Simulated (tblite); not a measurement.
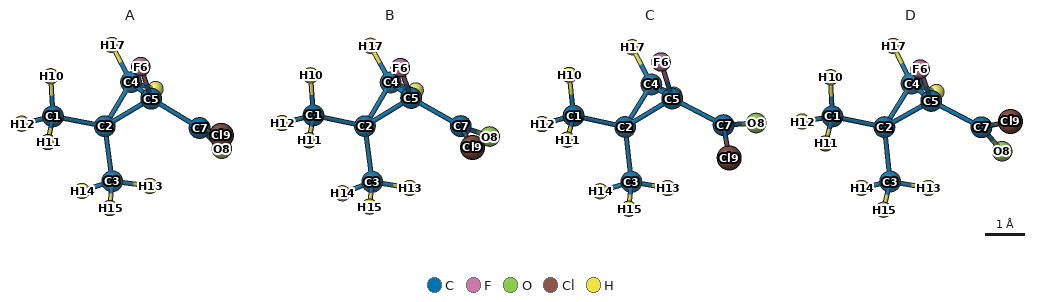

4 geometries from one relaxation of C6H8ClFO, in shuffled order. A ball-and-stick model, seen at a tilt.

Method: GFN2-xTB geometry optimisation, gas phase (tblite). 

Order the frames from highest to lowest energy.

Answer. C, B, A, D. They are steps 0, 19, 31, 81, at +0.320 eV, +0.091 eV, +0.036 eV relative to the last. After 81 geometry steps the energy has fallen by 0.320 eV. The largest move after the best rigid fit is that of the Cl atom, 1.09 Å. Largest moves by element: Cl 1.09 Å, O 0.81 Å, F 0.22 Å, H 0.19 Å, C 0.10 Å. Among the contacts that change: C–O 1.225 → 1.193 Å, C–C 1.498 → 1.466 Å, C–F 1.389 → 1.365 Å, C–C 1.513 → 1.493 Å. Among the angles between lasting bonds that change: O–C–Cl 126.5° → 120.6°, C–C–O 121.6° → 126.1°, C–C–F 113.9° → 116.2°. Among other motions, torsion angles change about C–C by about 45°.

Time and hardware: the GFN2-xTB geometry optimisation behind this (17 atoms in its input) took 0.61 s on one thread of Arm Neoverse V1, with a peak memory of 0.18 GiB. The host was shared with other jobs.
